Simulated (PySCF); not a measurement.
## Electronic structure of C₄H₆ClN₃ in real space

```yaml
atoms:
  - { symbol: C, position_ang: [-1.9048, 0.4191, 0.3547] }
  - { symbol: C, position_ang: [-1.0582, -0.6284, -0.3623] }
  - { symbol: N, position_ang: [0.3393, -0.4528, -0.0721] }
  - { symbol: C, position_ang: [1.1884, 0.4789, -0.5566] }
  - { symbol: C, position_ang: [2.3763, 0.2048, 0.0956] }
  - { symbol: Cl, position_ang: [3.8679, 1.0021, -0.0550] }
  - { symbol: N, position_ang: [2.1801, -0.8436, 0.9151] }
  - { symbol: N, position_ang: [0.9635, -1.2225, 0.8051] }
  - { symbol: H, position_ang: [-1.7365, 0.3640, 1.4273] }
  - { symbol: H, position_ang: [-1.6525, 1.4204, 0.0135] }
  - { symbol: H, position_ang: [-2.9572, 0.2382, 0.1560] }
  - { symbol: H, position_ang: [-1.2055, -0.5668, -1.4440] }
  - { symbol: H, position_ang: [-1.3233, -1.6295, -0.0167] }
  - { symbol: H, position_ang: [0.9219, 1.2155, -1.2827] }
```

Geometry: GFN2-xTB.

Method: PySCF, PBE0/pcSseg-1, SCF density, gas phase, non-relativistic.

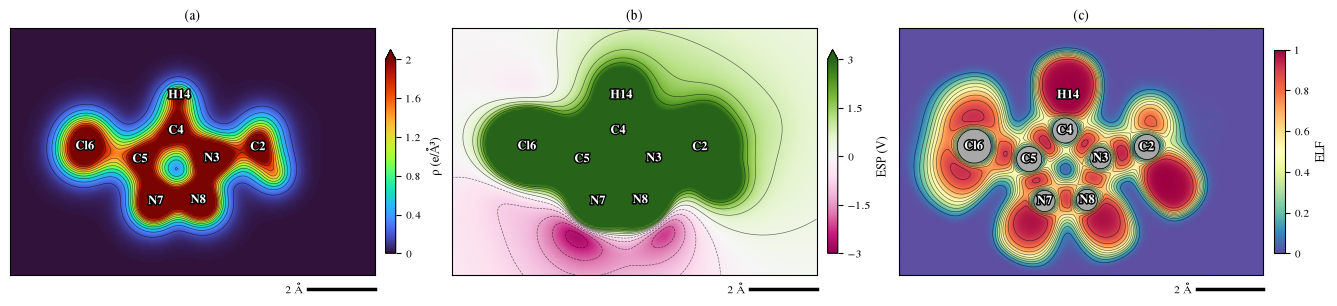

Figure 1. (a) total electron density; (b) electrostatic potential; (c) ELF on the plane of atoms C4, C5 and Cl6. Grey discs cover the atomic cores in the ELF map.

Question: What does the map show?

Answer:
- The plane passes through C, N, Cl and H nuclei.
- N–N (1.28 Å): ρ is about 2.9 e/Å³ halfway; the ELF peaks at about 0.90 between the atoms: a covalent bond.
- C–N (1.35 Å): ρ is about 2.4 e/Å³ halfway; the ELF peaks at about 0.90 between the atoms; a covalent bond.
- C–C (1.38 Å): ρ is about 2.1 e/Å³ halfway; the ELF peaks at about 0.95 between the atoms, as expected for localised, covalent bonding.
- C–Cl (1.70 Å): ρ is about 1.5 e/Å³ halfway; the ELF peaks at about 0.90 between the atoms (localised, covalent bonding).
- C–H (1.07 Å): the density is about 2.1 e/Å³ at the midpoint; the ELF climbs to about 1 towards the hydrogen, as it does in any bond to H (an ordinary covalent bond to hydrogen).
- The ELF also peaks beside N7, N8 and Cl6, away from the bonds: lone-pair regions.
- In this plane, outside the dense part of the molecule, the potential is most negative (−2.7 V) near N7.

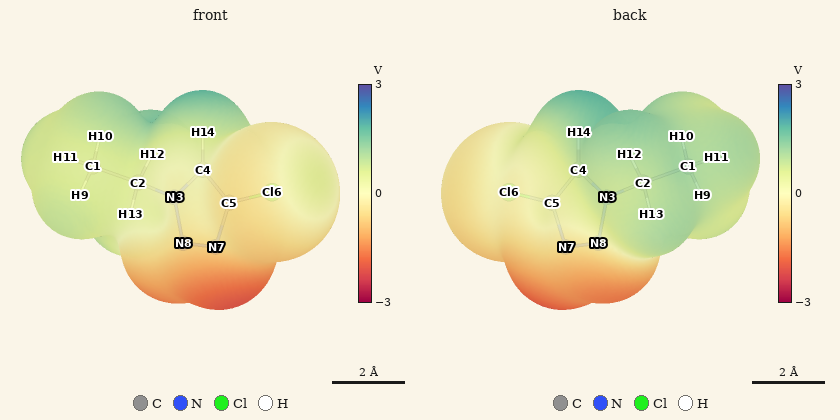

Figure 2. The electrostatic potential painted on the density surface at 0.002 e/bohr³, seen from the front and from behind; red is negative and blue positive.

Question: Which sites attract a positive test charge, and which a negative one?

Answer: A positive charge is drawn to the negative regions and a negative charge to the positive ones. The most negative region (about −2.0 V) lies over N7, the most positive (about +1.8 V) over C2, C4 and H14. Cl6 shows a σ-hole: about +0.5 V at the tip opposite its bond, against about −0.5 V on its flanks. N7 is a likely acceptor of a hydrogen bond.

Question: What dipole moment does the calculation give?

Answer: Its dipole moment is 5.37 D.

The PBE0/pcSseg-1 NMR shielding run behind this (14 atoms in its input) took 28 s on one thread of Arm Neoverse V1, with a peak memory of 0.77 GiB. The host was shared with other jobs.
